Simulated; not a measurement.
# BiPbCl3: what a guessed cell relaxes into, part 3 of 3

Where does this trial cell of BiPbCl3 go when cell and atoms are let free?

DFT PBE, scalar-relativistic, plane waves, PAW. The steps go on from the part before.

## 4. Relaxation on the finer mesh

The end of the coarse run is made exact in the group found at a tolerance of 0.06 Å and reduced to its primitive cell.

input.yaml reads:

```yaml
crystal:
  lattice:
    - [5.6044512849, 0.0, 0.0]
    - [0.0, 5.6044512849, 0.0]
    - [0.0, 0.0, 5.6044512849]
  atoms:
    - { symbol: Bi, position: [0.5, 0.5, 0.5] }
    - { symbol: Pb, position: [0.0, 0.0, 0.0] }
    - { symbol: Cl, position: [0.5, 0.0, 0.0] }
    - { symbol: Cl, position: [0.0, 0.5, 0.0] }
    - { symbol: Cl, position: [0.0, 0.0, 0.5] }
basis:
  ecutwfc: 420
kpoints:
  mp_grid: { grid: [8, 8, 8] }
hamiltonian:
  xc: pbe
scf:
  occupations: { method: gaussian, width: 0.1 }
output:
  forces: true
  stress: true
  eigenvalues: true
  write_density: true
  write_potential: true
  elf: true
  volumetric_format: npy
relax:
  adjacent_minimum: "off"
  f_tol: 0.01
  max_steps: 80
  cell: { stress_tol: 0.05 }
```

Launch:

```sh
$ dft run input.yaml --threads 1 --pin off --max-ram 2048MiB --backend cpu --events-out ev --progress --plain --runs-dir out
```

The log of the run (excerpt; [...] marks lines left out):

```text
Warning: RAYON_NUM_THREADS=1 ignored (pool sized by the plan → 1); use --threads N
[...]
Pseudopotentials: kind: paw
Pseudopotential: Bi, paw, valence charge 15, recommended cutoff 420 eV (normal), Bi.paw
Pseudopotential: Pb, paw, valence charge 14, recommended cutoff 420 eV (normal), Pb.paw
Pseudopotential: Cl, paw, valence charge 7, recommended cutoff 420 eV (normal), Cl.paw
Functional definition: PBE
[...]
Crystal: 5 atoms, lattice volume = 176.035 Å³
[...]
  cell:  # Å, volume = 176.0351 Å³
    - [5.6044512849, 0.0, 0.0]
    - [0.0, 5.6044512849, 0.0]
    - [0.0, 0.0, 5.6044512849]
  atoms:
    - { symbol: Bi, position: [0.49999999999999994, 0.49999999999999994, 0.49999999999999994] }
    - { symbol: Pb, position: [0.0, 0.0, 0.0] }
    - { symbol: Cl, position: [0.49999999999999994, 0.0, 0.0] }
    - { symbol: Cl, position: [0.0, 0.49999999999999994, 0.0] }
    - { symbol: Cl, position: [0.0, 0.0, 0.49999999999999994] }
```

Run time: 33 s. Hardware: 1 thread of Arm Neoverse V1, shared host; peak memory 0.49 GiB.

Step by step:

```csv
step,E - E(step 1) (eV/cell),largest force component (eV/Å),pressure (GPa),volume (Å³)
1,0.0000,0.0000,0.00,176.04
2,0.0000,0.0000,0.00,176.04
```

Step 1 is the start. Step 2 repeats the geometry before it on a plane-wave basis chosen anew for that cell, so its energy need not be comparable with the rows above.

|  | before | after | change |
| --- | --- | --- | --- |
| a (Å) | 5.604 | 5.604 | 0.0 % |
| b (Å) | 5.604 | 5.604 | 0.0 % |
| c (Å) | 5.604 | 5.604 | 0.0 % |
| volume (Å³/atom) | 35.21 | 35.21 | 0.0 % |
| shortest distance (Å) | 2.802 | 2.802 | 0.0 % |
| space group (0.01 Å) | Pm-3m | Pm-3m | same |

The run keeps the 48 symmetry operations of the start, so it could not have lowered the symmetry.

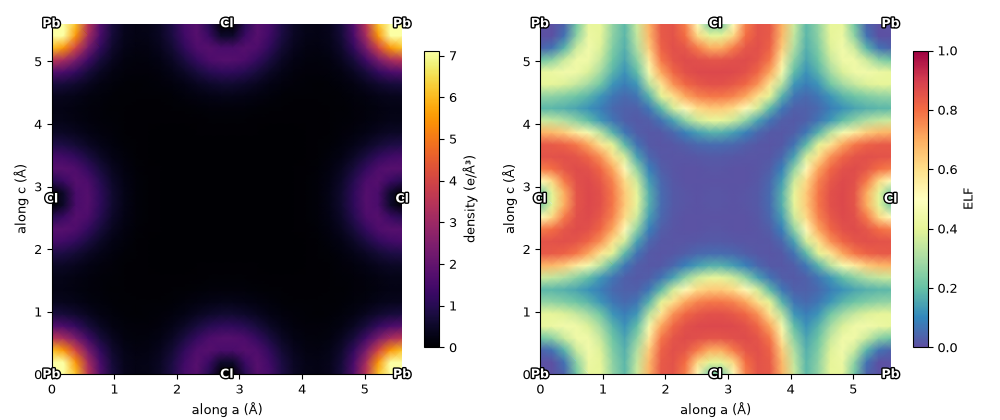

Density (left) and ELF (right) in a lattice plane of the grid's cell (edges 5.60 and 5.60 Å, at 0.000 of the third edge), which holds Pb and Cl. Only atoms in the plane are labelled; the density scale stops at 7.12 e/Å³. Both are smooth fields of the valence electrons: close to the nuclei they are not physical.

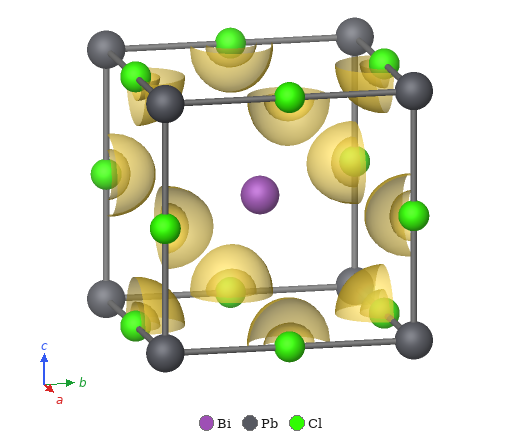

Surface of ELF = 0.82, drawn in one cell.

The highest ELF values outside the cores: 0.88 in the shell around Cl, 0.8 Å from Cl.

## 5. A further run, with the input changed

input.yaml: that of step 4 with these lines changed.

```diff
@@ -19,14 +19,7 @@
   occupations: { method: gaussian, width: 0.1 }
+  convergence: { dr2_threshold: 1.0e-14 }
+  max_iter: 100
 output:
   forces: true
+  eigenvalues: true
   stress: true
-  eigenvalues: true
-  write_density: true
-  write_potential: true
-  elf: true
-  volumetric_format: npy
-relax:
-  adjacent_minimum: "off"
-  f_tol: 0.01
-  max_steps: 80
-  cell: { stress_tol: 0.05 }
```

Launch:

```sh
$ dft run input.yaml --threads 1 --pin off --max-ram 2048MiB --backend cpu --events-out ev --progress --plain --runs-dir out
```

The log of the run (excerpt; [...] marks lines left out):

```text
Warning: RAYON_NUM_THREADS=1 ignored (pool sized by the plan → 1); use --threads N
[...]
[... 5 set-up lines as earlier in the session ...]
[...]
Crystal: 5 atoms, lattice volume = 176.035 Å³
[...]
  atom   2  Pb    -0.00000000     0.00000000    -0.00000000
  atom   3  Cl     0.00000000    -0.00000000    -0.00000000
  atom   4  Cl     0.00000000    -0.00000000    -0.00000000
  atom   5  Cl     0.00000000    -0.00000000    -0.00000000
[...]
--- Stress (GPa, compression-positive) ---
       -0.001354       0.000000       0.000000
       -0.000000      -0.001354       0.000000
        0.000000       0.000000      -0.001354
  P = ⅓ Tr σ = -0.0014 GPa (-0.014 kbar)
--- Band table (eV; the first three rows and the last of 35) ---
[...]
```

Run time: 18 s. Hardware: 1 thread of Arm Neoverse V1, shared host; peak memory 0.47 GiB.

## 6. A look at that input

The run converged and reported no error. Convergence says nothing about whether the input makes sense.

In the input, scf.convergence.dr2_threshold is 1.0e-14. The risk: threshold needlessly tight. No harm here: the energy lies within 1 meV an atom of the sound run's.

The way back: delete scf.convergence.dr2_threshold (the default then holds).

| run | ending | energy change | pressure (GPa) | gap (eV) | force (eV/Å) | cycles | time |
| --- | --- | --- | --- | --- | --- | --- | --- |
| step 4 | converged | 0 | 0.0 | 0.00 | 0.00 | - | 33 s |
| altered | converged | 0.0 meV/atom | 0.0 | 0.00 | 0.00 | 13 | 18 s |

Same state: the changed convergence setting leaves the energy within 0.5 meV/atom.

## 7. What came out

What follows sums up all 3 parts. Changes of volume or cell count from the first structure of part 1.

| quantity | value |
| --- | --- |
| symmetry at the end (tolerance 0.05 Å) | space group Pm-3m (No. 221) |
| conventional cell | a = 5.604 Å, b = 5.604 Å, c = 5.604 Å, α = 90.00°, β = 90.00°, γ = 90.00° |
| volume | 35.21 Å³/atom |
| energy over the elements (uncorrected; H, N, O, F and Cl as molecules) | -0.37 eV/atom |
| gap on the mesh | none (metal) |

In words: The space group Pm-3m (No. 221) is kept, and the volume per atom grows by 22.9 % from the first guess. A negative formation energy is needed for stability but isn't enough; other structures and compounds were not set against it here. No finished test with a distortion of lower symmetry is shown, so the end may be a saddle point. Spin-orbit coupling is left out for Bi, Pb.
